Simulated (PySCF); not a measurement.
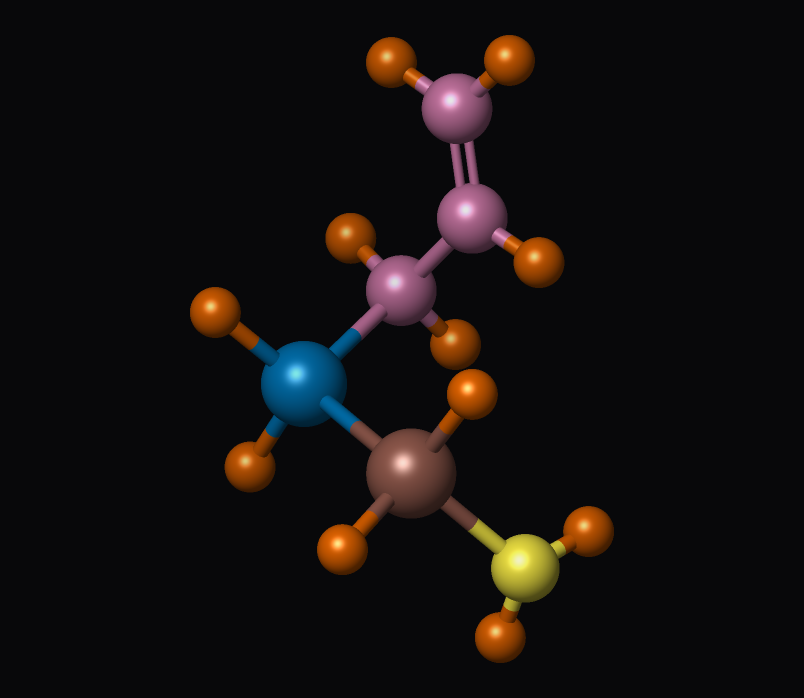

The picture shows a molecular structure as a ball-and-stick model. Double and triple bonds are drawn as two and three sticks. Colours: carbon pink, silicon blue, germanium brown, nitrogen yellow, hydrogen orange.

Computed geometry: GFN2-xTB optimisation. No frequency run is at hand to confirm it as a minimum.

Describe the molecule.

The molecule is C3H11GeNSi. SMILES: `C=CC[SiH2][GeH2][NH2]`. Among its groups: alkene, Si–H bond. This geometry has C1 symmetry. Coordination: 2 C trigonal planar; 1 C tetrahedral; 1 Si tetrahedral; 1 Ge tetrahedral; 1 N trigonal pyramidal.

More results for the same structure follow; atom numbers are the same in all pictures, views and colours differ.

## Shape

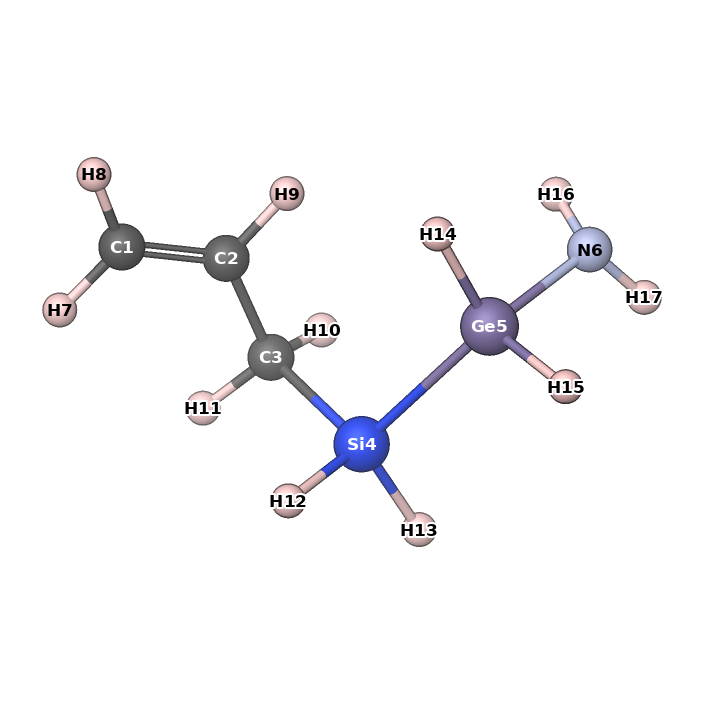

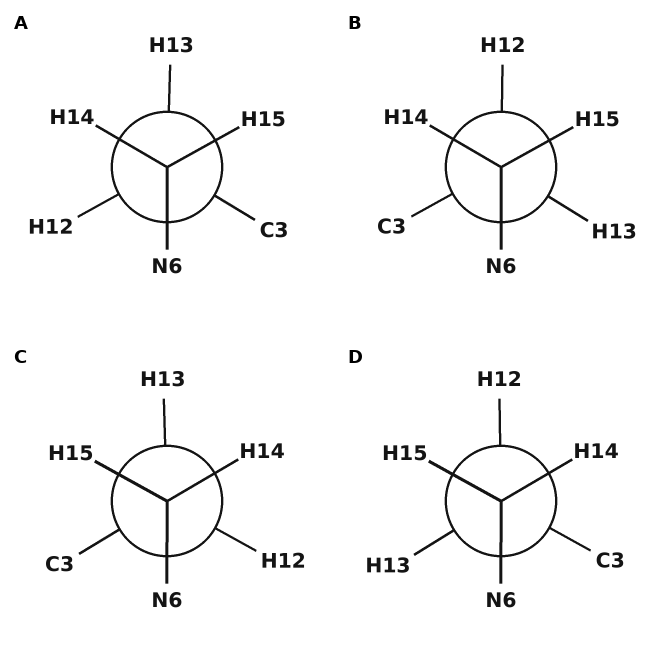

Depth is shown by fading: the farther an atom, the more it takes the colour of the background. Bonds that would overlap in a projection are set slightly apart. No frequency run is at hand to confirm it as a minimum.

Which Newman projection shows the view along Ge5–Si4, with Ge5 in front?

Answer. D. The torsion angle N6–Ge5–Si4–C3 is −61°, synclinal (gauche).

## Electronic properties

No frequency run is at hand to confirm it as a minimum. Method: B3LYP/pcJ-1 (pcSseg-1 on Ge), gas phase (PySCF 2.14.0).

What is the dipole moment?

Answer. 1.75 D.

## Quadrupole coupling

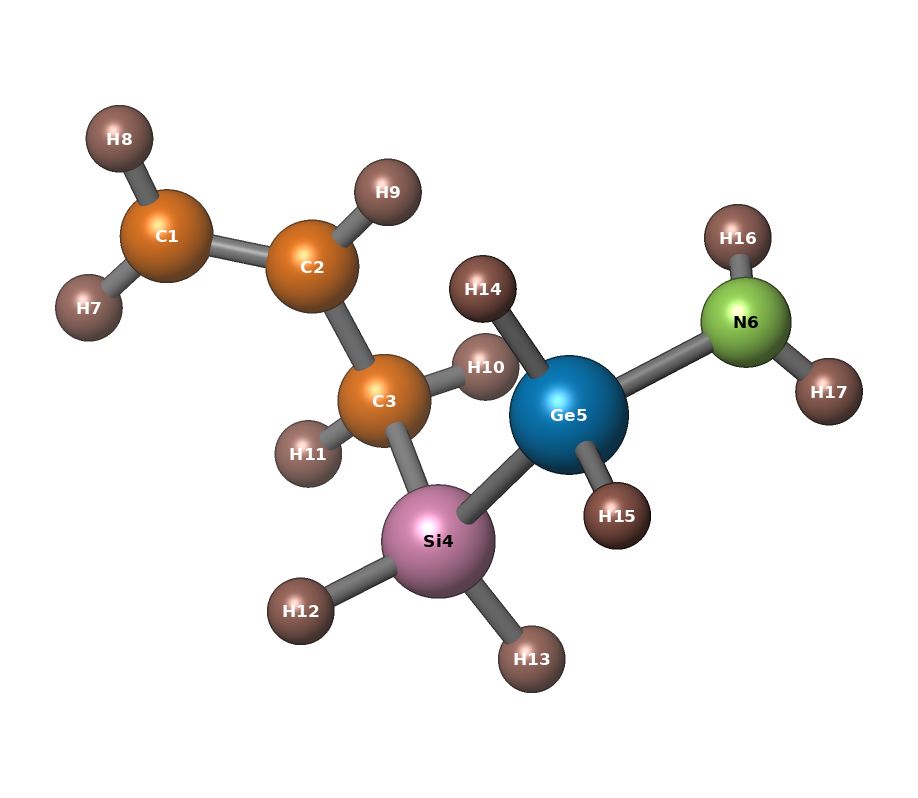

No frequency run is at hand to confirm it as a minimum. Electric field gradients from the ground-state density, B3LYP/pcJ-1 (pcSseg-1 on Ge) (PySCF 2.14.0), non-relativistic apart from any core potentials.

Give the largest field-gradient component, the quadrupole coupling constant and the asymmetry for 73Ge at Ge5 (Q = −196 mb), 14N at N6 (Q = 20.44 mb), 2H at H7 (Q = 2.86 mb), 2H at H8 (Q = 2.86 mb), 2H at H9 (Q = 2.86 mb), 2H at H10 (Q = 2.86 mb).

```csv
atom,V_zz (a.u.),e²qQ/h (MHz),η
Ge5,0.760,−35.0,0.18
N6,−0.948,−4.55,0.19
H7,0.324,0.218,0.07
H8,0.328,0.220,0.06
H9,0.307,0.206,0.07
H10,0.299,0.201,0.04
```

## Spin–spin coupling

No frequency run is at hand to confirm it as a minimum. Properties computed with B3LYP/pcJ-1 (pcSseg-1 on Ge) indirect spin-spin coupling, non-relativistic, gas phase (PySCF 2.14.0). Isotopes: 13C, 1H, 15N, 29Si.

Give the spin–spin coupling constants of these pairs, with the number of bonds between them: C3/Si4, Si4/H13, N6/H17, N6/H16, C2/Si4, Si4/N6, Si4/H10, Si4/H14, Si4/H16, Si4/H9.

| pair | bonds apart | J (Hz) |
| --- | --- | --- |
| C3, Si4 | 1 | −41.2 |
| Si4, H13 | 1 | −196.5 |
| N6, H17 | 1 | −68.7 |
| N6, H16 | 1 | −68.5 |
| C2, Si4 | 2 | 5.1 |
| Si4, N6 | 2 | −1.7 |
| Si4, H10 | 2 | 8.0 |
| Si4, H14 | 2 | −22.7 |
| Si4, H16 | 3 | 1.9 |
| Si4, H9 | 3 | −3.4 |

The geometry is semi-empirical. Around Ge, Si such bond lengths and angles can be off by a tenth of an ångström or more and by several degrees, and values that hang on the shape move with them.

Cost: the PySCF run behind this (17 atoms in its input) needed 3.8 min of wall time on one thread of Intel Xeon at 2.7 GHz, with a peak memory of 1.2 GiB. The host was shared, so the time is rough.
